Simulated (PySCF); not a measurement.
**C₇H₁₀NP: density, localisation and related maps**

```yaml
atoms:
  - { symbol: C, position_ang: [2.3180, -0.9715, -0.7437] }
  - { symbol: C, position_ang: [2.2060, 0.2913, -0.3674] }
  - { symbol: P, position_ang: [0.6388, 1.0199, 0.1357] }
  - { symbol: N, position_ang: [0.9841, 2.5093, 0.4480] }
  - { symbol: C, position_ang: [-0.0161, -0.0287, 1.4643] }
  - { symbol: C, position_ang: [-1.1466, -0.7182, 1.3919] }
  - { symbol: C, position_ang: [-2.0082, -0.8838, 0.1845] }
  - { symbol: C, position_ang: [-1.6342, -0.1013, -1.0304] }
  - { symbol: C, position_ang: [-0.5499, 0.6466, -1.1834] }
  - { symbol: H, position_ang: [1.4574, -1.6229, -0.7626] }
  - { symbol: H, position_ang: [3.2584, -1.4052, -1.0456] }
  - { symbol: H, position_ang: [3.0349, 0.9847, -0.3309] }
  - { symbol: H, position_ang: [0.2056, 3.0802, 0.7488] }
  - { symbol: H, position_ang: [0.5322, 0.0454, 2.3976] }
  - { symbol: H, position_ang: [-1.5076, -1.2494, 2.2673] }
  - { symbol: H, position_ang: [-3.0408, -0.6301, 0.4570] }
  - { symbol: H, position_ang: [-2.0297, -1.9492, -0.0817] }
  - { symbol: H, position_ang: [-2.3367, -0.2009, -1.8522] }
  - { symbol: H, position_ang: [-0.3754, 1.1930, -2.1045] }
```

Geometry: GFN2-xTB.

All numbers below come from PBE0/pcSseg-1, SCF density, gas phase, non-relativistic in PySCF.

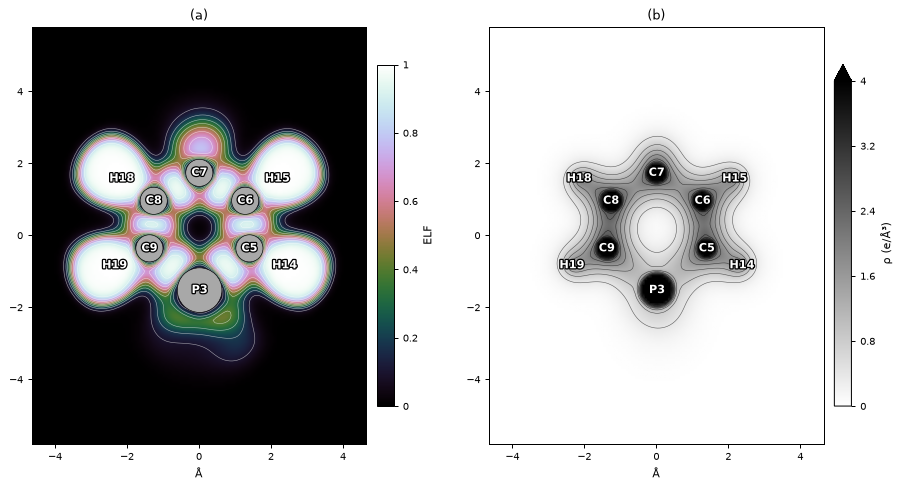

Figure 1. (a) ELF; (b) electron density on the plane of atoms P3, C9 and C8. Grey discs cover the atomic cores in the ELF map.

### What does the map show?

Atoms in the plane: P, C and H.
C–C (1.33 Å): ρ at the midpoint is about 2.3 e/Å³; the ELF peaks at about 0.90 between the atoms; a short, multiple covalent bond.
C–P (1.81 Å): ρ at the midpoint is about 1.2 e/Å³; the ELF peaks at about 0.95 between the atoms: a shared electron pair.
C–C (1.49 Å): ρ at the midpoint is about 1.7 e/Å³; the ELF peaks at about 0.95 between the atoms (localised, covalent bonding).
C–H (1.08 Å): the density is about 2 e/Å³ at the midpoint; the ELF climbs to about 1 towards the hydrogen, as it does in any bond to H; an ordinary covalent bond to hydrogen.

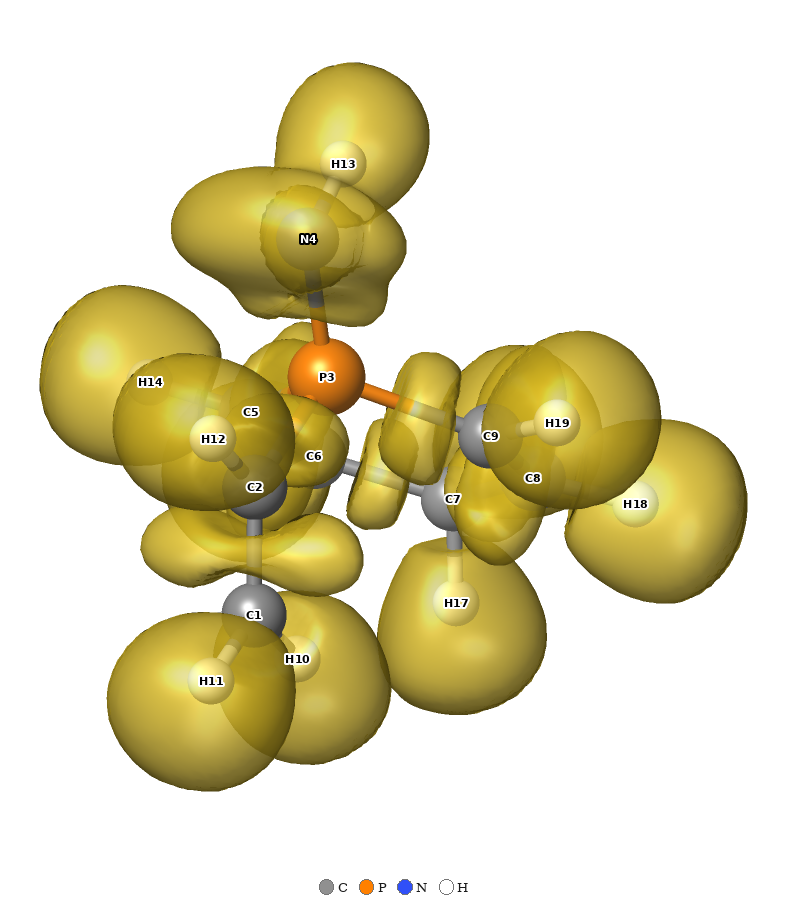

Figure 2. Isosurface of the ELF at 0.75 (yellow), seen at an oblique angle. Only the valence region is drawn (cores and ρ < 0.01 e/Å³ removed).

### What do the ELF domains correspond to?

At this value the surface marks out five regions between bonded C–C atoms (shared pairs), three regions between bonded C–P atoms (shared pairs), nine regions around hydrogen nuclei and one joined region spread over several atoms (H, N), in which their bonds and any lone pairs are merged.


C–C (1.32 Å): the ELF peaks at about 0.90 between the atoms: a short, multiple covalent bond. P–N (1.56 Å): the ELF peaks at about 0.85 between the atoms (a short, strongly polar bond).

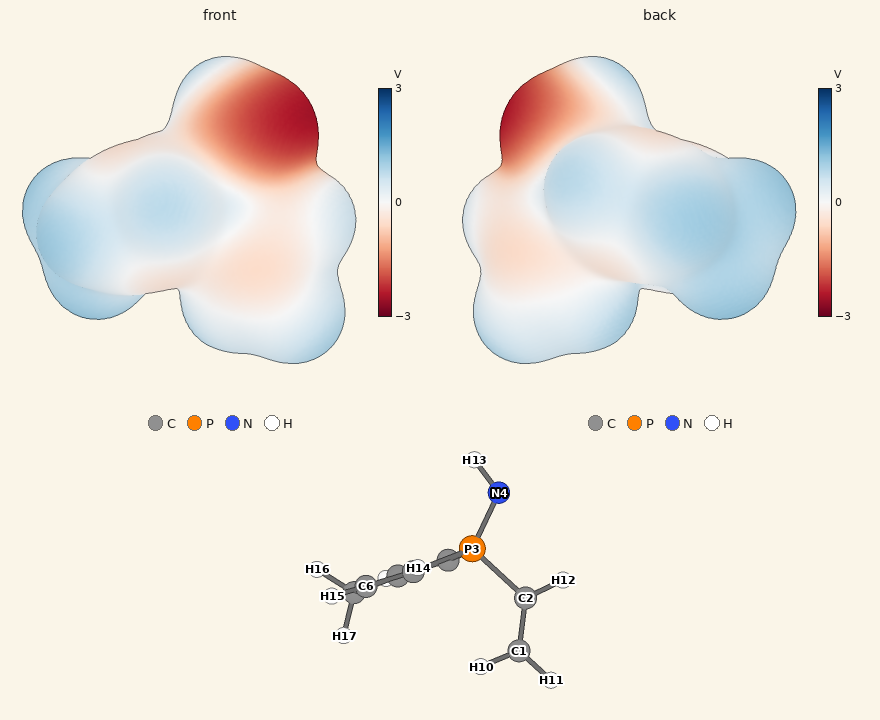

Figure 3. The electrostatic potential painted on the density surface at 0.002 e/bohr³, seen from the front and from behind; red is negative and blue positive. The bare structure is drawn below in the same view.

### Describe the electrostatic potential map.

The most negative region (about −2.4 V) lies over N4, the most positive (about +1.1 V) over H16 and H17. N4 is a likely acceptor of a hydrogen bond.

### What dipole moment does the calculation give?

Its dipole moment is 4.47 D.

Run time: the PBE0/pcSseg-1 NMR shielding run behind this (19 atoms in its input) took 47 s on one thread of Arm Neoverse V2, with a peak memory of 1 GiB. The host was shared with other jobs.
